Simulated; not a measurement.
# Stack of Cl-GaAs-Cl chair under H-GaAs-H chair, shifted by a third of the diagonal in a perpendicular field

Aim: how the stack of Cl-GaAs-Cl chair under H-GaAs-H chair, shifted by a third of the diagonal screens a field along its normal, and what the field does to its bands. A positive field points along +c.

Method: plane-wave DFT, PBE-D3(BJ), built-in PAW, in the first sound run; inputs show where later runs differ.

## (1) The starting structure

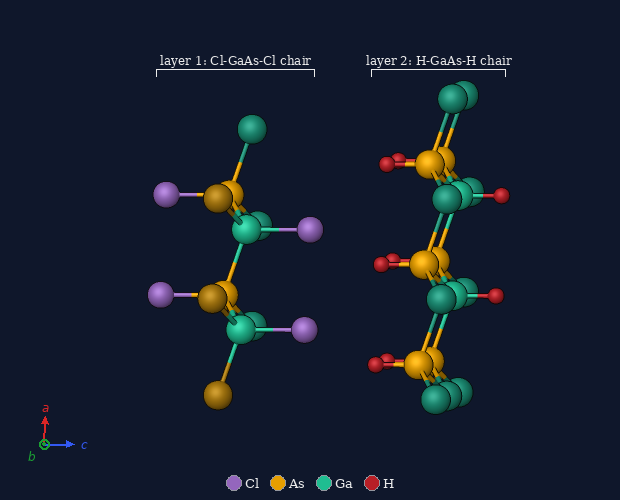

The cell as given, from the side, with the c axis across the page (chlorine purple, arsenic orange, gallium teal, hydrogen red). 2×1×1 cells are drawn. Some periodic images of atoms are drawn too.

The cell holds 8 atoms: 2 Cl, 2 As, 2 Ga and 2 H. Cell: a = 3.977 Å, b = 3.977 Å, c = 54.587 Å, α = 90.0°, β = 90.0°, γ = 120.0°. Regions: layer 1: Cl-GaAs-Cl chair, 4 atoms (2 Cl, 1 As and 1 Ga); layer 2: H-GaAs-H chair, 4 atoms (2 H, 1 As and 1 Ga). Vacuum lies along c.

Coordinates:

```cif
data_structure
_symmetry_space_group_name_H-M 'P 1'
_symmetry_Int_Tables_number 1
_cell_length_a 3.9765
_cell_length_b 3.9765
_cell_length_c 54.5867
_cell_angle_alpha 90.000
_cell_angle_beta 90.000
_cell_angle_gamma 120.000
_cell_volume 747.51
loop_
_atom_site_label
_atom_site_type_symbol
_atom_site_fract_x
_atom_site_fract_y
_atom_site_fract_z
_atom_site_occupancy
Cl1 Cl 0.66667 0.33333 0.39204 1
As2 As 0.66667 0.33333 0.43252 1
Ga3 Ga 0.33333 0.66667 0.44724 1
Cl4 Cl 0.33333 0.66667 0.48828 1
H5 H 0.00000 0.00000 0.53774 1
As6 As 0.00000 0.00000 0.56522 1
Ga7 Ga 0.66667 0.33333 0.57993 1
H8 H 0.66667 0.33333 0.60796 1
```

## (2) Relaxing the slab

The starting cell is a guess, so the in-plane lattice and the atoms are relaxed first, with the slab cut off from its images along the normal.

The input, input.yaml:

```yaml
crystal:
  lattice:
    - [3.9765, 0.0, 0.0]
    - [-1.98825, 3.4437500181, 0.0]
    - [0.0, 0.0, 54.586666664]
  atoms:
    - { symbol: Cl, position: [0.6666666667, 0.3333333333, 0.3920371275] }
    - { symbol: As, position: [0.6666666667, 0.3333333333, 0.4325232047] }
    - { symbol: Ga, position: [0.3333333333, 0.6666666667, 0.4472398632] }
    - { symbol: Cl, position: [0.3333333333, 0.6666666667, 0.4882755252] }
    - { symbol: H, position: [0.0, 0.0, 0.5377381534] }
    - { symbol: As, position: [0.0, 0.0, 0.5652173913] }
    - { symbol: Ga, position: [0.6666666667, 0.3333333333, 0.5799340498] }
    - { symbol: H, position: [0.6666666667, 0.3333333333, 0.6079628725] }
  periodic: [true, true, false]
kpoints:
  mp_grid: { grid: [12, 12, 1] }
hamiltonian:
  xc: pbe
  dispersion: d3bj
scf:
  occupations: { method: fermi_dirac, width: 0.05 }
  convergence: { dr2_threshold: 1.0e-09 }
relax:
  f_tol: 0.004
  max_steps: 90
  cell: {}
output:
  write_potential: true
  write_density: true
  volumetric_format: npy
```

Run with:

```
$ dft run input.yaml --threads 4 --pin off --max-ram 6144MiB --backend cpu --events-out ev --progress --plain --runs-dir out
```

Numbers of over 12 decimals in the logs are rounded to 6 here.

What it wrote:

```text
Warning: relax.cell: scf.convergence.dr2_threshold = 1e-9 eV is looser than the 1.68542103317e-10 eV advised for a relaxation that steers and ends on the stress (1e-10 eV for each atom of the cell: 8, times the square of relax.cell.stress_2d_tol = 0.05 N/m over 21.8 Å (the atoms' height at the walk's start and 5 Å past either face), 2.295e-2 GPa, over a crystal's default 0.05). What an SCF threshold leaves in a stress goes as its square root, and in the free energy as the threshold itself, and one threshold admits the most on a small cell: [figures from the program's tests cut] Set scf.convergence.dr2_threshold to 1.68542103317e-10 eV or tighter. [rest of the remark cut]
Engine: dft, aarch64-unknown-linux-gnu
Pseudopotentials: kind: paw
Pseudopotential: Cl, paw, valence charge 7, recommended cutoff 420 eV (normal), Cl.paw
Pseudopotential: As, paw, valence charge 15, recommended cutoff 420 eV (normal), As.paw
Pseudopotential: Ga, paw, valence charge 13, recommended cutoff 420 eV (normal), Ga.paw
Pseudopotential: H, paw, valence charge 1, recommended cutoff 420 eV (normal), H.paw
Functional definition: PBE
  parameter kappa = 0.804
  parameter beta = 0.066725
  exchange = pbe_x(kappa = kappa, mu = beta*pi^2/3)
  correlation = pbe_c(beta = beta)
Crystal: 8 atoms, lattice volume = 747.514 Å³
Basis set: ecut = 420 eV, 14775 PW (Γ), exchange–correlation on 54×54×750 points (8 copies of the dense FFT grid, shifted against one another)
Bands: 44, of which v1, the nominal top of the filled ones, is band 36 counted from 1 (35 counted from 0)
Symmetry: 6 space group operations
Space group: P3m1 (ITA 156), of the structure as read, at distance tolerance 9.1e-5 Å
k-points: 19 of 144 (time reversal used)
Non-local potential: Cl, projectors of the file, l = 0: 2, l = 1: 2, l = 2: 2
Non-local potential: As, projectors of the file, l = 0: 2, l = 1: 2, l = 2: 3, l = 3: 1
Non-local potential: Ga, projectors of the file, l = 0: 2, l = 1: 2, l = 2: 3, l = 3: 1
Non-local potential: H, projectors of the file, l = 0: 2, l = 1: 1
PAW form: soft (Blöchl's): semilocal exchange-correlation on the pseudo side does not see the compensation charge
PAW one-centre angular grid: Cl, 110 points (default); XC on 64 Gauss nodes
PAW one-centre angular grid: As, 590 points (default); XC on 64 Gauss nodes
PAW one-centre angular grid: Ga, 590 points (default); XC on 64 Gauss nodes
PAW one-centre angular grid: H, 110 points (default); XC on 64 Gauss nodes
Initial density: superposition of atomic densities (neutral atoms: chi_scale 0, normalization atom), corrected by the library's trained network
Initial wavefunctions: pseudopotential atomic-orbital guess
Functional: x = pbe(κ = 0.804, μ = 0.219515), c = pbe(β = 0.066725)
SCF iter   1: F=—  HF=-19472.642078 eV  |F-HF|=—  |Δ(HF+E_count)|=         —  Δρ=1.22e-3  dr2=2.40e-1  ethr=1.77e-3  ⟨swp⟩=11.4  Hψ=4560  notcnv=0  defer=11
preconditioner: auto → Resta (q_TF=auto, 1.847 Å⁻¹)  ε∞=1.5  [insulator: Δε(μ)=0.989 eV  Ē_g=13.380 eV  σ=0.050 eV  W_gap=1.00  n_scr=62 (ndim 8)  ℏωp=9.8 eV  f_vac=0.746  D(μ)=0.00/eV (n_scr^D=0)  ε∞_Penn≈1.5  vacuum switching on, ρ_ref=1.3e-2 e/Å³]
SCF iter   2: F=—  HF=-19472.738895 eV  |F-HF|=—  |Δ(HF+E_count)|=   9.68e-2  Δρ=4.20e-3  dr2=4.97e0  ethr=3.34e-4  ⟨swp⟩=4.9  Hψ=1539  notcnv=0  defer=45  recentre
preconditioner: auto → LDOS  [metal: Δε(μ)=0.048 eV  Ē_g=13.217 eV  σ=0.050 eV  W_gap=0.23  n_scr=62 (ndim 8)  ℏωp=9.8 eV  f_vac=0.745  D(μ)=2.09/eV (n_scr^D=12)  β→1.0]
SCF iter   3: F=—  HF=-19472.626581 eV  |F-HF|=—  |Δ(HF+E_count)|=   1.12e-1  Δρ=8.94e-4  dr2=1.80e-1  ethr=3.34e-4  ⟨swp⟩=4.1  Hψ=1445  notcnv=0  defer=30
SCF iter   4: F=—  HF=-19472.604366 eV  |F-HF|=—  |Δ(HF+E_count)|=   2.22e-2  Δρ=7.39e-4  dr2=1.30e-1  ethr=2.51e-4  ⟨swp⟩=3.2  Hψ=1190  notcnv=0  defer=38
SCF iter   5: F=—  HF=-19472.584127 eV  |F-HF|=—  |Δ(HF+E_count)|=   2.02e-2  Δρ=3.16e-4  dr2=1.95e-2  ethr=1.81e-4  ⟨swp⟩=3.9  Hψ=1421  notcnv=0  defer=36
SCF iter   6: F=—  HF=-19472.592934 eV  |F-HF|=—  |Δ(HF+E_count)|=   8.81e-3  Δρ=8.95e-4  dr2=2.39e-1  ethr=2.71e-5  ⟨swp⟩=4.4  Hψ=1417  notcnv=0  defer=34  recentre
SCF iter   7: F=—  HF=-19472.583171 eV  |F-HF|=—  |Δ(HF+E_count)|=   9.76e-3  Δρ=2.42e-4  dr2=1.34e-2  ethr=2.71e-5  ⟨swp⟩=4.1  Hψ=1284  notcnv=0  defer=35
SCF iter   8: F=—  HF=-19472.582972 eV  |F-HF|=—  |Δ(HF+E_count)|=   1.98e-4  Δρ=1.91e-4  dr2=1.14e-2  ethr=1.87e-5  ⟨swp⟩=1.4  Hψ=939  notcnv=0  defer=29
SCF iter   9: F=—  HF=-19472.582092 eV  |F-HF|=—  |Δ(HF+E_count)|=   8.81e-4  Δρ=5.34e-5  dr2=7.20e-4  ethr=1.58e-5  ⟨swp⟩=1.8  Hψ=898  notcnv=0  defer=29
SCF iter  10: F=—  HF=-19472.582034 eV  |F-HF|=—  |Δ(HF+E_count)|=   5.78e-5  Δρ=1.89e-5  dr2=9.08e-5  ethr=1.00e-6  ⟨swp⟩=2.0  Hψ=1090  notcnv=0  defer=29
SCF iter  11: F=—  HF=-19472.582026 eV  |F-HF|=—  |Δ(HF+E_count)|=   7.78e-6  Δρ=8.23e-6  dr2=1.46e-5  ethr=1.26e-7  ⟨swp⟩=1.7  Hψ=950  notcnv=0  defer=29
SCF iter  12: F=—  HF=-19472.582021 eV  |F-HF|=—  |Δ(HF+E_count)|=   5.18e-6  Δρ=3.21e-6  dr2=2.79e-6  ethr=2.03e-8  ⟨swp⟩=1.7  Hψ=931  notcnv=0  defer=29
SCF iter  13: F=—  HF=-19472.582011 eV  |F-HF|=—  |Δ(HF+E_count)|=   1.02e-5  Δρ=3.38e-7  dr2=2.24e-9  ethr=3.87e-9  ⟨swp⟩=1.7  Hψ=918  notcnv=0  defer=30
SCF iter  14: F=—  HF=-19472.582011 eV  |F-HF|=—  |Δ(HF+E_count)|=   8.84e-9  Δρ=3.55e-7  dr2=7.39e-9  ethr=1.39e-12  ⟨swp⟩=11.8  Hψ=6431  notcnv=0
SCF iter  15: F=—  HF=-19472.582011 eV  |F-HF|=—  |Δ(HF+E_count)|=  8.37e-11  Δρ=1.12e-7  dr2=2.16e-9  ethr=3.11e-12  ⟨swp⟩=2.2  Hψ=1262  notcnv=0  defer=32
SCF iter  16: F=-19472.582011 eV  HF=-19472.582011 eV  |F-HF|=2.40e-10  |Δ(HF+E_count)|=  1.96e-10  Δρ=4.11e-8  dr2=8.53e-11  ethr=1.39e-12  ⟨swp⟩=8.3  Hψ=4729  notcnv=0
SCF 1 converged in 16 iterations: F = -19472.582011 eV  dr2 = 8.53e-11
  greatest PAW one-centre occupation: 0.999 electrons in one spin orbital (limit 2), on the As atom at site 1 (counted from 0), in its partial waves of l = 2
relax step   1: F+E_penalty+E_count = -19472.58201058 eV  Δ(F+E_penalty+E_count) = +0.000e0 eV  max|allowed force component| = 9.429e-1 eV/Å  Δτ_max = 0.0000 Å  P = +2.985 N/m  Ω = 747.514 Å³  fix = [c, alpha, beta]  reactions: c +0.000 N/m  (16 SCF iters, accepted)
Crystal: 8 atoms, lattice volume = 770.989 Å³
Basis set: ecut = 420 eV, 15087 PW (Γ), exchange–correlation on 54×54×750 points (8 copies of the dense FFT grid, shifted against one another)
Initial density: handed on by an earlier stage of this run
Initial wavefunctions: those handed on with the density
[...]
relax step   7: F+E_penalty+E_count = -19472.75555974 eV  Δ(F+E_penalty+E_count) = -1.891e-5 eV  max|allowed force component| = 7.810e-4 eV/Å  Δτ_max = 0.0011 Å  P = -0.004 N/m  Ω = 789.685 Å³  energy of the carried Pulay correction = -2.615e-3 eV  fix = [c, alpha, beta]  reactions: c -0.000 N/m  (7 SCF iters, accepted)
Basis set: ecut = 420 eV, 15327 PW (Γ), exchange–correlation on 60×60×750 points (8 copies of the dense FFT grid, shifted against one another)
Initial wavefunctions: pseudopotential atomic-orbital guess (no wavefunctions were taken with the density)
iter 1 solved again at ethr=7.59e-7 eV; its pass at ethr=3.10e-3 eV (dr2=5.46e-4 eV) is discarded
SCF iter   1: F=—  HF=-19472.741898 eV  |F-HF|=—  |Δ(HF+E_count)|=         —  Δρ=2.19e-4  dr2=1.16e-5  ethr=7.59e-7  ⟨swp⟩=4.9  Hψ=7523  notcnv=0
preconditioner: auto → LDOS  [metal: Δε(μ)=0.116 eV  Ē_g=13.336 eV  σ=0.050 eV  W_gap=0.50  n_scr=72 (ndim 8)  ℏωp=9.5 eV  f_vac=0.761  D(μ)=0.62/eV (n_scr^D=6)  β→1.0]
SCF iter   2: F=—  HF=-19472.758557 eV  |F-HF|=—  |Δ(HF+E_count)|=   1.67e-2  Δρ=1.86e-5  dr2=7.72e-6  ethr=1.62e-8  ⟨swp⟩=4.5  Hψ=2367  notcnv=0  defer=6
SCF iter   3: F=—  HF=-19472.758470 eV  |F-HF|=—  |Δ(HF+E_count)|=   8.77e-5  Δρ=1.72e-5  dr2=6.08e-6  ethr=1.07e-8  ⟨swp⟩=3.3  Hψ=1908  notcnv=0  defer=9
SCF iter   4: F=—  HF=-19472.758522 eV  |F-HF|=—  |Δ(HF+E_count)|=   5.21e-5  Δρ=5.88e-6  dr2=5.90e-7  ethr=8.44e-9  ⟨swp⟩=2.8  Hψ=1207  notcnv=0  defer=9
SCF iter   5: F=—  HF=-19472.758532 eV  |F-HF|=—  |Δ(HF+E_count)|=   1.02e-5  Δρ=2.52e-6  dr2=1.87e-7  ethr=8.19e-10  ⟨swp⟩=2.8  Hψ=1417  notcnv=0  defer=9
SCF iter   6: F=—  HF=-19472.758534 eV  |F-HF|=—  |Δ(HF+E_count)|=   1.94e-6  Δρ=1.29e-6  dr2=4.83e-8  ethr=2.60e-10  ⟨swp⟩=1.9  Hψ=975  notcnv=0  defer=9
SCF iter   7: F=—  HF=-19472.758535 eV  |F-HF|=—  |Δ(HF+E_count)|=   1.40e-6  Δρ=5.11e-7  dr2=8.87e-9  ethr=6.71e-11  ⟨swp⟩=2.3  Hψ=1182  notcnv=0  defer=9
iter 8 met the thresholds in force, and the SCF goes on: an eigenvalue changes by 1.28 meV, over its tolerance of 1.10 meV (output.eigenvalues, Limitations)
SCF iter   8: F=-19472.758536 eV  HF=-19472.758535 eV  |F-HF|=1.43e-8  |Δ(HF+E_count)|=   3.37e-7  Δρ=1.10e-7  dr2=2.77e-10  ethr=1.39e-12  ⟨swp⟩=18.8  Hψ=7053  notcnv=0
iter 9 met the thresholds in force, and the SCF goes on: an eigenvalue changes by 1.52 meV, over its tolerance of 1.02 meV (output.eigenvalues, Limitations)
SCF iter   9: F=-19472.758536 eV  HF=-19472.758535 eV  |F-HF|=3.93e-8  |Δ(HF+E_count)|=   2.54e-8  Δρ=5.33e-8  dr2=1.37e-11  ethr=1.00e-12  ⟨swp⟩=8.4  Hψ=4596  notcnv=0
Mixer restart at iter 9: flushing history
SCF iter  10: F=-19472.758536 eV  HF=-19472.758536 eV  |F-HF|=1.78e-10  |Δ(HF+E_count)|=   3.94e-8  Δρ=5.60e-8  dr2=4.55e-10  ethr=1.00e-12  ⟨swp⟩=8.1  Hψ=4589  notcnv=0
SCF 8 converged in 10 iterations: F = -19472.758536 eV  dr2 = 4.55e-10
relax step   8: F+E_penalty+E_count = -19472.75853550 eV  Δ(F+E_penalty+E_count) = -2.976e-3 eV  max|allowed force component| = 1.217e-3 eV/Å  Δτ_max = 0.0000 Å  P = +0.013 N/m  Ω = 789.685 Å³  fix = [c, alpha, beta]  reactions: c +0.000 N/m  stress off target by 1.31e-2 N/m on what of the cell is left free  SCF on the basis re-selected at this cell (its energy is not comparable with the rows above)  (10 SCF iters)
basis re-selected at this cell: Δ(F+E_penalty+E_count) = -2.976e-3 eV, ΔP = +0.017 N/m vs the last step (what re-selecting the basis moved, of the pressure what is left beyond the Pulay correction that the steps carried, after the strain that the cell walked since its last selection, with what the two solves' SCF thresholds leave and, on support functions, any second-order correction that the steps lacked; it is no measure of the basis error at this ecutwfc). The dense FFT grid was sized anew with the basis: this SCF ran on 30×30×375 points, the steps before it on 27×27×375, so part of this shift can come from that change (see relax.cell in the input reference). [rest of the remark cut]
WARN: The output density's exchange-correlation potential varies sharply where the density is thin. Do not read a vacuum level from v_tot or v_xc, or from such a field of the output density. On a cell that repeats whose density bears no net charge and no dipole along the vacuum's axis use v_es (v_loc + v_h of the components); under efield.dipole_correction with no amplitude use v_es + v_field, which holds any externa [...]
SCF converged after 10 iterations
an eigenvalue changed by more than its tolerance at an iteration that met the thresholds in force, so the SCF went on 2 times, its first undamped step at iteration 9: the last check found none over its tolerance
Free energy (F): -19472.758536 eV
Harris-Foulkes:  -19472.758536 eV  (|F-HF|=1.78e-10)
Internal energy: -19472.753654 eV  (E = F + TS)
E sigma→0 (E₀):  -19472.756095 eV
Entropy (-TS):   -0.004882 eV (-0.610 meV/atom)
Fermi energy:    -5.217398 eV
--- Per-component energies (eV) ---
  E_band       = -1599.429099
  E_kinetic    = 783.199398
  E_local      = -327967.854183  (includes V_loc(G=0)·N_el)
  E_nonlocal   = -430.268362
  E_hartree    = 163454.271157
  E_xc         = -525.958125
  E_vxc        = -537.762005  (∫ρ·V_xc dr)
  E_paw        = -8968.786727  (= ΣΔE_a)
  E_vpaw       = -355.281979  (= ΣTr[D̂ρ^β])
  E_aug_tail   = -0.002324  (compensation charges beyond the density's cutoff)
  E_ewald      = 154183.831983
  E_disp       = -1.186471  (pairwise vdW)
  E_smearing   = -0.004882  (= −TS)
  E_closure    = 0.000000  (closes the sum)
  Σ components = -19472.758536   (vs F -19472.758536, Δ=0.00e0)
--- Forces (eV/Å), atoms counted from 1 ---
  atom   1  Cl    -0.00000000    -0.00000000     0.00038441
  atom   2  As    -0.00000000     0.00000000    -0.00012547
  atom   3  Ga    -0.00000000    -0.00000000     0.00103596
  atom   4  Cl    -0.00000000    -0.00000000    -0.00076728
  atom   5  H     -0.00000000    -0.00000000     0.00107267
  atom   6  As    -0.00000000     0.00000000    -0.00121692
  atom   7  Ga    -0.00000000    -0.00000000     0.00042886
  atom   8  H     -0.00000000    -0.00000000    -0.00080945
  max |Σ_I F_I| component: 2.80e-6 eV/Å
--- 2D stress c σ (N/m, compression-positive) ---
        0.013104       0.000000      -0.000000
        0.000000       0.013104      -0.000000
       -0.000000      -0.000000       0.000000
  P = ½ c Tr σ = 0.0131 N/m
--- Band table (eV; the first three rows and the last of 19) ---
  k-point 0: bands = [... 32 lower, -6.8357, -6.8357, -5.7877, -5.1863, -5.1863, -4.7803, -3.4748, -2.1494, ... 4 higher]
  k-point 1: bands = [... 32 lower, -7.1512, -6.9144, -5.7882, -5.3025, -5.1500, -4.7181, -2.8827, -2.2482, ... 4 higher]
  k-point 2: bands = [... 32 lower, -7.3918, -7.0979, -6.5524, -5.5839, -4.6147, -4.4174, -2.2314, -2.1518, ... 4 higher]
  k-point 18: bands = [... 32 lower, -8.8515, -8.1295, -7.9434, -6.8961, -3.9258, -2.1566, -0.9751, -0.7638, ... 4 higher]
  the weakly bound empty levels are not read free of the cell's end (no_gap_told)
--- Relaxed structure (7 steps of the walk, 7 accepted, 1 SCFs on fresh bases) ---
  F+E_penalty+E_count = -19472.75853550 eV   max|allowed force component| = 1.217e-3 eV/Å   (the final SCF, on the basis selected at the relaxed cell)
  cell:  # Å, volume = 789.6847 Å³
    - [4.087128, 0, 0]
    - [-2.043564, 3.539557, 0]
    - [0, 0, 54.586666664]
  atoms:
    - { symbol: Cl, position: [0.666667, 0.333333, 0.402095] }
    - { symbol: As, position: [0.666667, 0.333333, 0.442162] }
    - { symbol: Ga, position: [0.333333, 0.666667, 0.455445] }
    - { symbol: Cl, position: [0.333333, 0.666667, 0.495130] }
    - { symbol: H, position: [-3.663855581707194e-17, -1.850371707600889e-17, 0.528874] }
    - { symbol: As, position: [-3.621929275812691e-17, -1.8503717076008887e-17, 0.556629] }
    - { symbol: Ga, position: [0.666667, 0.333333, 0.570998] }
    - { symbol: H, position: [0.666667, 0.333333, 0.599596] }
```

It took 2.8 min on 4 threads of Arm Neoverse V2, shared host; peak memory 1.4 GiB.

The steps of the relaxation:

```csv
step,energy less that of the first step (eV),largest force component (eV/Å),volume (Å³)
1,0.0000,0.9429,747.51
2,-0.1237,0.3422,770.99
3,-0.1612,0.1588,788.47
4,-0.1715,0.1299,792.55
5,-0.1732,0.0895,790.16
6,-0.1735,0.0063,789.90
7,-0.1735,0.0008,789.68
8*,-0.1765,0.0012,789.68
```

Relaxation steps marked * repeat the geometry before them on a plane-wave basis chosen anew for their cell, so energy and pressure can jump there.

Forces are held to the 6 operations that the run works with; a distortion that breaks them can't arise in this run.

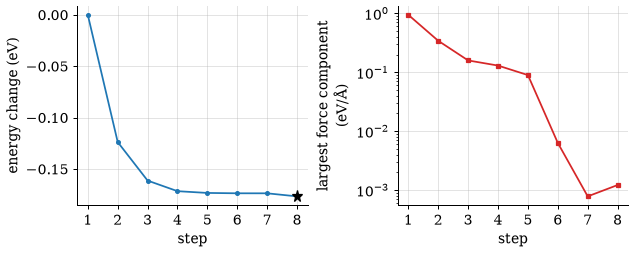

Energy and largest force along the relaxation. Stars mark steps on a basis chosen anew.

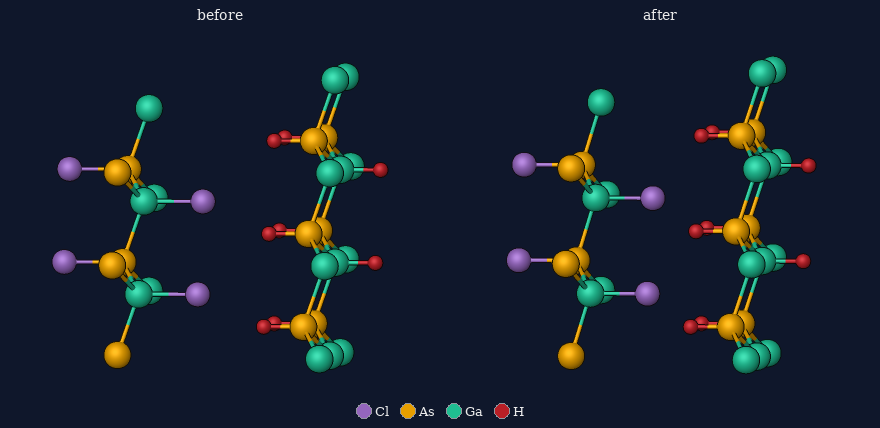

Before and after, at one scale.

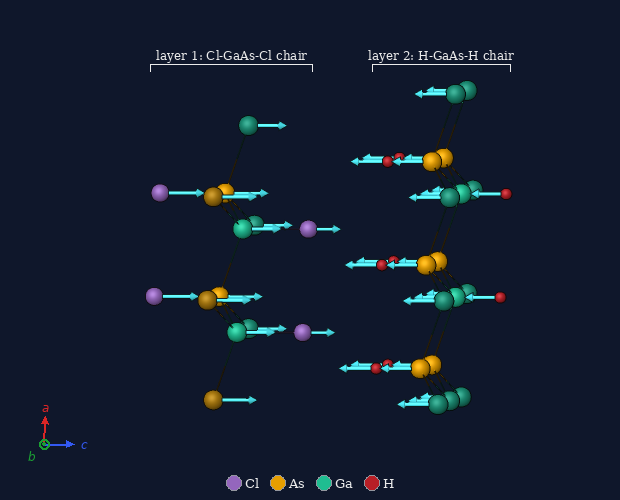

Displacements in the relaxation, exaggerated, measured against the changing cell; the longest in the cell stands for 0.55 Å. 2×1×1 cells are drawn. Some periodic images of atoms are drawn too.

```
cell as run  before  after  change
      a (Å)   3.977  4.087  +2.8 %
      b (Å)   3.977  4.087  +2.8 %
```

The atoms that moved most (Å, along periodic axes as changes of fractional coordinates times the final cell, across vacuum about the mean position):

```
atom     dx     dy      dz  length
 Cl1  0.000  0.000   0.549   0.549
 As2  0.000  0.000   0.526   0.526
 Ga7  0.000  0.000  -0.488   0.488
  H5  0.000  0.000  -0.484   0.484
 As6  0.000  0.000  -0.469   0.469
  H8  0.000  0.000  -0.457   0.457
 Ga3  0.000  0.000   0.448   0.448
 Cl4  0.000  0.000   0.374   0.374
```

This step gave:

```yaml
energy_at_zero_smearing: -19472.7561 eV
```

The lattice constant a goes from 3.977 to 4.087 Å.

(Continued in part 2 of 3.)

[Logs are printed without paths, hosts, clocks, repeated set-up lines and the standing remarks that a program may print on its own settings, such as how far it seeks lower states.]

[Hosts, paths, dates, database ids (printed as entryN), source tags and the programs' standing remarks are cut or masked in the printed files.]

[Maps of the electrostatic potential energy from the program leave out the sawtooth potential of an applied field or a dipole correction, so their vacuum need not be flat; planar profiles and work functions include it.]
